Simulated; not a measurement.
# Sr on Pt(100): the work function

The potential energy of an electron, averaged over planes parallel to the surface, for a clean slab of Pt(100) and one with Sr on its upper face (PBE-D3(BJ)). Zero is each slab's Fermi level.

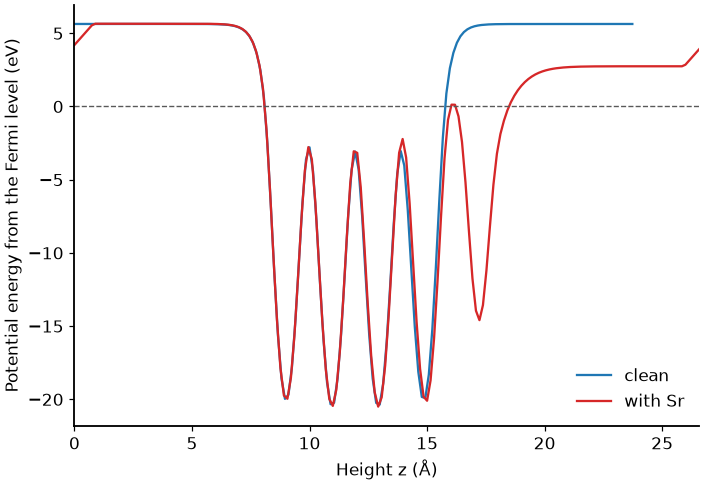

There is one Sr atom to 15.4 Å² of surface. Sr lowers the work function of the covered face from 5.63 to 2.74 eV; the bare lower face of the same slab stays at 5.65 eV. A drop means that the layer carries a dipole with its positive end outwards, of 0.25 e Å for each adsorbate. The slopes at the cell's edges are the counter-step of the dipole correction.

Unless a measurement is named, the values are calculated.

Measured cost of the runs behind these results (PBE-D3(BJ), cutoff 420 eV), all on 4 threads of Arm Neoverse V2, shared host:

| run | formula | atoms | k-mesh | wall time |
| --- | --- | --- | --- | --- |
| relaxation of atoms | Pt | 4 | 11×11×1 | 10 s |
| relaxation of atoms and DOS | SrPt8 | 18 | 6×6×1 | 5.5 min |
